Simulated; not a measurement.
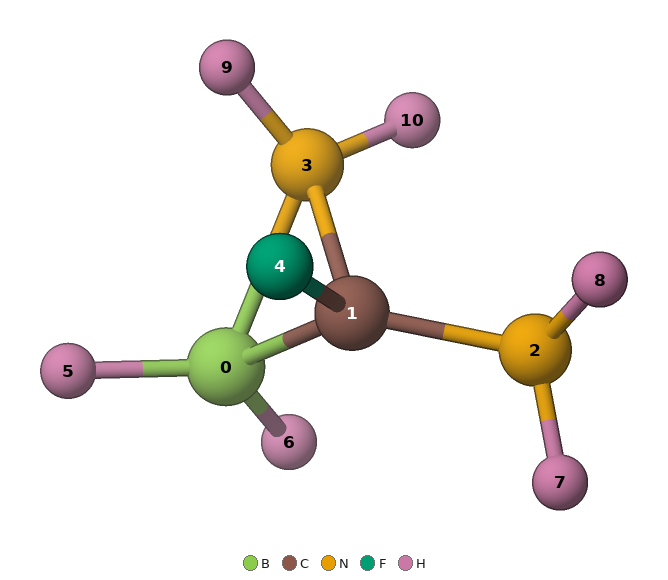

The picture shows the input geometry. Atoms are numbered from 0, in the order of the input.

Input file:

```yaml
crystal:
  periodic: [false, false, false]
  atoms:
    - {symbol: B, position_ang: [-0.848102, 0.871941, -0.416063]}
    - {symbol: C, position_ang: [0.283262, 0.147172, 0.367651]}
    - {symbol: N, position_ang: [0.100563, -0.959067, 1.194822]}
    - {symbol: N, position_ang: [0.199872, -0.190766, -1.088344]}
    - {symbol: F, position_ang: [1.497220, 0.781342, 0.568798]}
    - {symbol: H, position_ang: [-0.634347, 1.987366, -0.787443]}
    - {symbol: H, position_ang: [-1.961678, 0.443855, -0.339274]}
    - {symbol: H, position_ang: [-0.423401, -0.730507, 2.025527]}
    - {symbol: H, position_ang: [0.968186, -1.422608, 1.436341]}
    - {symbol: H, position_ang: [0.956877, 0.157168, -1.658495]}
    - {symbol: H, position_ang: [-0.073152, -1.142895, -1.282720]}
basis:
  gaussian: {orbitals: "6-31G*"}
hamiltonian: {xc: {name: BLYP}}
md: {timestep: 1 fs, n_steps: 30, ensemble: nve, temperature: 1000, initial_velocities: maxwell_boltzmann, seed: 686}
```

Command:

```sh
dft run in.yaml --threads 4 --pin off --events-out ev --progress --plain --max-ram 10444MiB
```

Result (its end):

```
mean field -7504.16185981 eV, -275.7728618445 hartree, gradient 1.4e-5 eV, S^2 0.000000; 1 other end points of the search recorded, 0 dependent functions left out
the calculation of the forces begins
reference -7504.16213402 eV, -275.7728719213 hartree; 20, 20 occupied and 67, 67 virtual orbitals, 1064 factors
md step    30: t =    30.00 fs  T =   471.6 K  F+E_penalty+E_count = -7504.16185981 eV  E_kin = 0.548609 eV  conserved = -7503.61325051 eV  (50 SCF iters)
Total energy: -7504.16213402 eV, -275.7728719213 hartree
Atom 0 at    -0.892227     0.932679    -0.485008 Å, force    -0.586661    -0.622733     1.494305 eV/Å
Atom 1 at     0.235784     0.179626     0.376034 Å, force     1.274124    -0.482623     0.512484 eV/Å
Atom 2 at     0.125187    -0.977090     1.190319 Å, force    -1.344801     0.423805    -0.281991 eV/Å
Atom 3 at     0.175505    -0.278172    -1.105538 Å, force     1.203758     1.952164    -0.387410 eV/Å
Atom 4 at     1.549037     0.831381     0.634713 Å, force    -1.004839    -0.424384    -0.837508 eV/Å
Atom 5 at    -0.705041     1.980238    -1.031917 Å, force     0.093521     0.055722     0.130149 eV/Å
Atom 6 at    -2.051725     0.603042    -0.032613 Å, force     1.190974     0.083800    -1.279772 eV/Å
Atom 7 at    -0.116236    -0.909799     2.179651 Å, force     0.027784     0.471170    -0.117486 eV/Å
Atom 8 at     0.822810    -1.681003     1.024584 Å, force     0.732488    -0.340082    -0.010277 eV/Å
Atom 9 at     1.061941    -0.045377    -1.618006 Å, force    -0.931572     0.433257     0.406472 eV/Å
Atom 10 at    -0.120509    -1.170896    -1.429115 Å, force    -0.654775    -1.550096     0.371034 eV/Å
Dipole moment:     0.301343    -0.728124    -0.167355 e Å
```

The calculation finished and met its thresholds.

Cost: the run behind this (11 atoms in its input) needed 27 s on 4 threads of Intel Xeon Platinum 8259CL. The host was shared, so the time is rough. The program was a development build.
